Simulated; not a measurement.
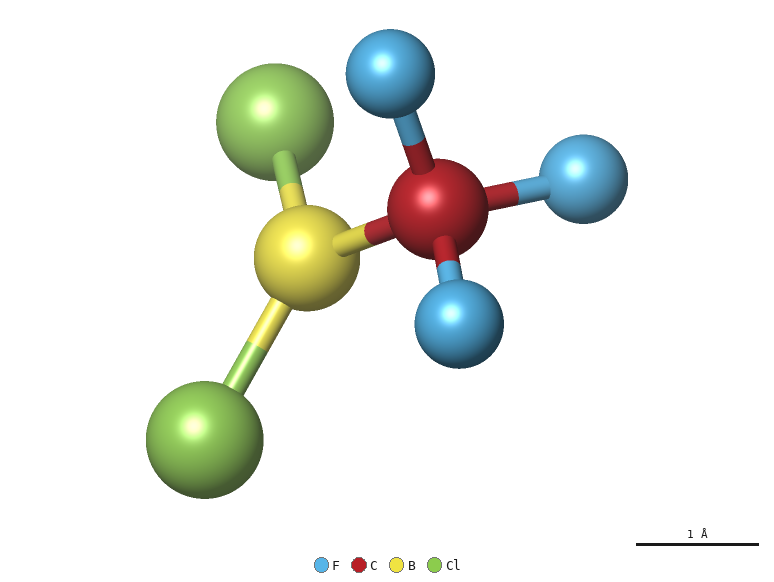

Ball-and-stick drawing of a structure. Every bond is drawn as one stick, whatever its order.

The computed structure is the end point of a PBE0-D4/def2-TZVP optimisation.

**What is the molecular formula?**

CBCl₂F₃, 7 atoms: 1 carbon, 1 boron, 2 chlorine and 3 fluorine.

**Describe its rings.**

It has no ring.

**How many bonds of each kind are drawn?**

3 C–F, 2 B–Cl, 1 C–B.

**Name some functional groups or characteristic bonds that it holds.**

Among them: C–F bond.

More results for the same structure follow; atom numbers are the same in all pictures, views and colours differ.

## Shape

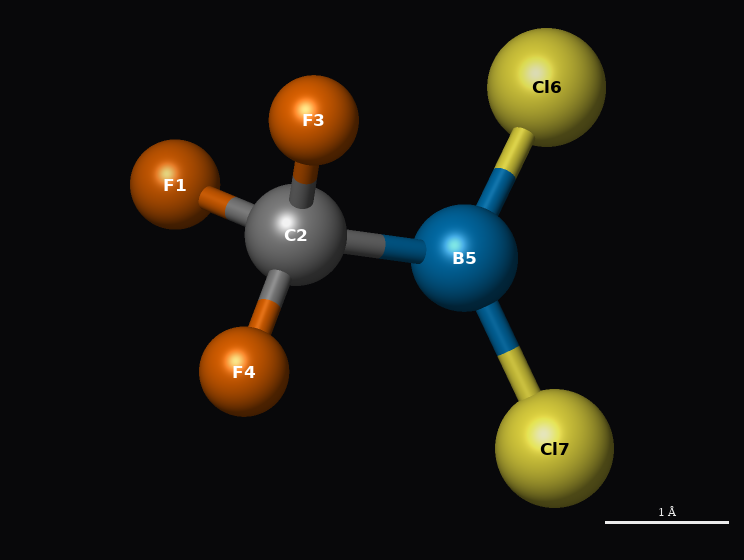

Atoms carry their numbers in the input.

**What is the geometry at B5?**

B5 has 3 neighbours (C2 at 1.62, Cl6 at 1.72, Cl7 at 1.72 Å); the arrangement is trigonal planar.

**How are the neighbours of atom 2 arranged?**

C2 has 4 neighbours (F1 at 1.34, F3 at 1.34, F4 at 1.34, B5 at 1.62 Å); the arrangement is tetrahedral.

**What is the dihedral angle F4–C2–B5–Cl6?**

178° in size, that is anti.

## Vibrations

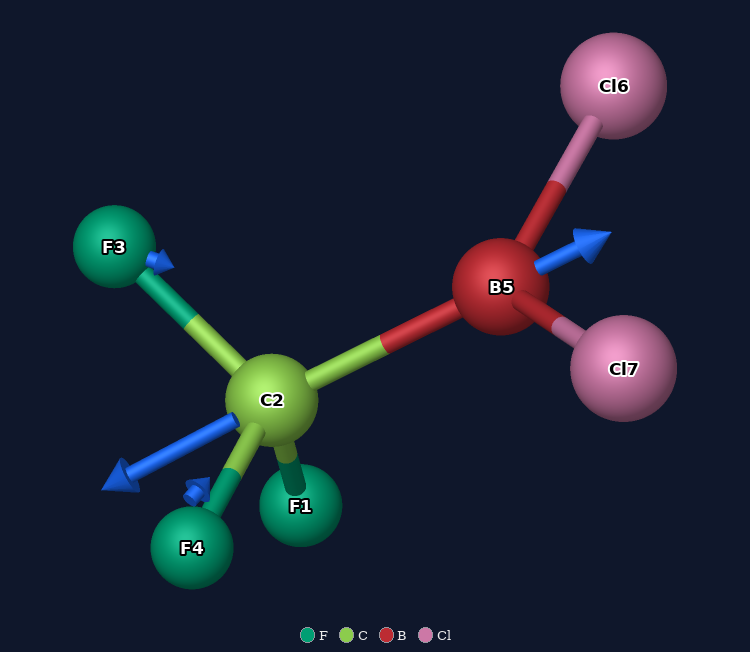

The arrows show one normal mode. Harmonic vibrations computed with RKS PBE0-D4/def2-TZVP at a stationary point of the same level.

**Estimate its harmonic wavenumber.**

1333 cm⁻¹; it is mode 15 of 15 counted from the lowest.

## Levels of theory compared

Program: an electronic-structure code.

Tabulate HOMO–LUMO gap (eV) at these levels: B3LYP-D4/def2-TZVPP; B97M-V/def2-TZVPP; BHLYP-D4/def2-TZVPP; HSE06 (plane-wave form)-D4/def2-TZVPP; PBE0-D4/def2-QZVPP; PBE0-D4/def2-TZVPP; r2SCANh-D4/def2-TZVPP; ωB97M-V/def2-QZVPP; ωB97M-V/def2-SVP.

```json
{"level": "B3LYP-D4/def2-TZVPP", "HOMO–LUMO gap (eV)": "6.88"}
{"level": "B97M-V/def2-TZVPP", "HOMO–LUMO gap (eV)": "5.69"}
{"level": "BHLYP-D4/def2-TZVPP", "HOMO–LUMO gap (eV)": "9.78"}
{"level": "HSE06 (plane-wave form)-D4/def2-TZVPP", "HOMO–LUMO gap (eV)": "6.52"}
{"level": "PBE0-D4/def2-QZVPP", "HOMO–LUMO gap (eV)": "7.28"}
{"level": "PBE0-D4/def2-TZVPP", "HOMO–LUMO gap (eV)": "7.31"}
{"level": "r2SCANh-D4/def2-TZVPP", "HOMO–LUMO gap (eV)": "6.36"}
{"level": "ωB97M-V/def2-QZVPP", "HOMO–LUMO gap (eV)": "11.70"}
{"level": "ωB97M-V/def2-SVP", "HOMO–LUMO gap (eV)": "11.86"}
```

## Charges

The questions are on Mulliken charges. Level of theory: RKS PBE0-D4/def2-TZVP.

**Which atom carries the highest charge (most positive or least negative)?**

C2 (0.42 e).

**And the lowest?**

F1, F3, F4 (−0.16 e).

List the Mulliken charges.

```
atom  value (e)
  F1      −0.16
  C2       0.42
  F3      −0.16
  F4      −0.16
  B5       0.12
 Cl6      −0.04
 Cl7      −0.03
```

Mulliken values depend strongly on the basis set and can even reverse the polarity of a bond.

Time and hardware: 11 timed runs behind this (inputs of 7 atoms) took 3.7 s to 2.5 min of wall time each (median 6.5 s), on 4 threads of Arm Neoverse V1. Among them: PBE0-D4/def2-TZVPP single point, 3.7 s; B3LYP-D4/def2-TZVPP single point, 5.5 s; r2SCANh-D4/def2-TZVPP single point, 6.5 s; PBE0-D4/def2-QZVPP single point, 9.5 s; wB97M-V/def2-QZVPP single point, 22 s; PBE0-D4/def2-TZVP vibrational analysis, 2.5 min. Launch command: `dft run in.yaml --threads 4 --pin off --events-out ev --progress --plain --max-ram 10444MiB`. This isn't a like-for-like benchmark. The hosts were shared with other jobs. The program was a development build.
